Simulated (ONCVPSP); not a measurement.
## Pseudopotential generation for Ta

Tantalum (Ta, Z = 73), core [Kr] 4d10 4f14 5s2, reference valence 5p6 5d3 6s1 (an ion of charge +1), valence charge 11. Level asked for: ONCV potential, PBE, fully relativistic, made with ONCVPSP 4.0.1.

## Input
```
# ATOM AND REFERENCE CONFIGURATION
# atsym  z   nc   nv     iexc    psfile
  Ta 73.00   11    3        4      upf
#
#   n    l    f
    1    0    2.00
    2    0    2.00
    2    1    6.00
    3    0    2.00
    3    1    6.00
    3    2   10.00
    4    0    2.00
    4    1    6.00
    4    2   10.00
    4    3   14.00
    5    0    2.00
    5    1    6.00
    5    2    3.00
    6    0    1.00
#
# PSEUDOPOTENTIAL AND OPTIMIZATION
# lmax
    2
#
#   l,   rc,      ep,       ncon, nbas, qcut
    0    2.50    0.00    4    7    2.60
    1    2.05    0.00    4    7    6.40
    2    2.60    0.00    3    8    7.00
#
# LOCAL POTENTIAL
# lloc, lpopt,  rc(5),   dvloc0
    4    5    1.40    4.00
#
# VANDERBILT-KLEINMAN-BYLANDER PROJECTORs
# l, nproj, debl
    0    2    0.90
    1    2    0.40
    2    2    1.90
#
# MODEL CORE CHARGE
# icmod, fcfact, rcfact
    3    1.75    1.40
#
# LOG DERIVATIVE ANALYSIS
# epsh1, epsh2, depsh
   -3.00    5.00    0.02
#
# OUTPUT GRID
# rlmax, drl
    6.00    0.01
#
# TEST CONFIGURATIONS
# ncnf
    4
# nvcnf
#   n    l    f
    3
    5    1    6.00
    5    2    3.00
    6    0    2.00
#
    3
    5    1    6.00
    5    2    3.00
    6    0    0.00
#
    3
    5    1    6.00
    5    2    2.00
    6    0    0.00
#
    3
    5    1    5.00
    5    2    3.00
    6    0    2.00
#
```

Hardware: 1 CPU thread, shared host.

Launched with:
```bash
oncvpspr.x < Ta.dat > Ta.out
```

## Output (extracts)
```
ONCVPSP  (Optimized Norm-Conservinng Vanderbilt PSeudopotential)
relativistic version 4.0.1

#   n    l    f        energy (Ha)
    1    0    2.00    -2.4727425D+03
    2    0    2.00    -4.2477095D+02
    2    1    6.00    -3.5923214D+02    -4.0591564D+02
    3    0    2.00    -9.7505434D+01
    3    1    6.00    -7.9086109D+01    -8.9136423D+01
    3    2   10.00    -6.2788206D+01    -6.4976942D+01
    4    0    2.00    -2.0089821D+01
    4    1    6.00    -1.4327312D+01    -1.6641223D+01
    4    2   10.00    -8.2414536D+00    -8.6664751D+00
    4    3   14.00    -1.1374507D+00    -1.2102810D+00
    5    0    2.00    -2.9410967D+00
    5    1    6.00    -1.6227275D+00    -1.9439554D+00
    5    2    3.00    -3.7607672D-01    -3.9956163D-01
    6    0    1.00    -4.2699195D-01

Reference configufation results
  iterations    35
  all-electron total energy (Ha)   -1.56255843D+04

Begin loop to  construct optimized pseudo wave functions
and semi-local pseudopoentials for all angular momenta

   Wellstate for l =  0  n =  7 kap= -1
     eigenvalue =   0.4730
     asymptotic potential =   0.9730
     half-point radius =  4.3462

Calculating optimized projector #   1

 for l=   0

    Fraction of norm inside rc  0.310639
    Optimizing pswf for qcut=   2.60 a_B^-1,  ecut=   3.38 Ha
    Residual kinetic energy error=  5.39D-04 Ha
 ERROR pspot:  first pseudo wave function has node,          program will stop
 ERROR pspot: try changing psp parameters for this l
```

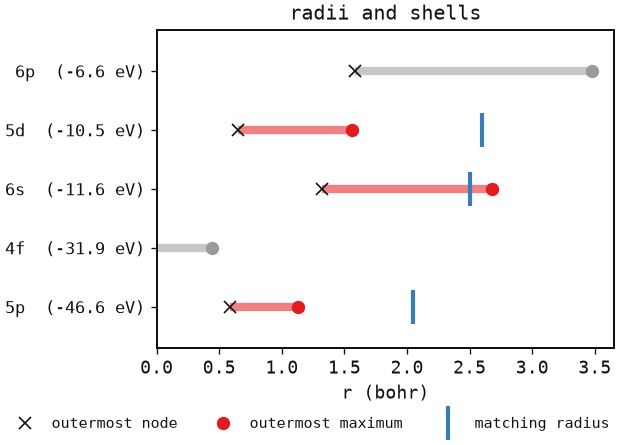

**Figure 1.** Outer shells of the all-electron reference atom: each bar runs from the outermost node (or the nucleus) to the outermost maximum of u(r); the tick is the radius chosen for the pseudo-wave. Shells without a tick have no pseudo-wave of their own. Levels, nodes and maxima are from ld1.x, scalar-relativistic.

- Radii against the shells: 5p: 2.05 bohr, outside the maximum; 6s: 2.50 bohr, between node and maximum; 5d: 2.60 bohr, outside the maximum.

## Outcome

- outcome: ended with an error
- wall time: 0.84 s

## What went wrong

The generator stopped with the message “ERROR pspot: first pseudo wave function has node, program will stop”. In words: the optimised pseudo-wave of the first projector has a node, so the radial equation cannot be inverted for a potential. It was at work on the s channel when it stopped.
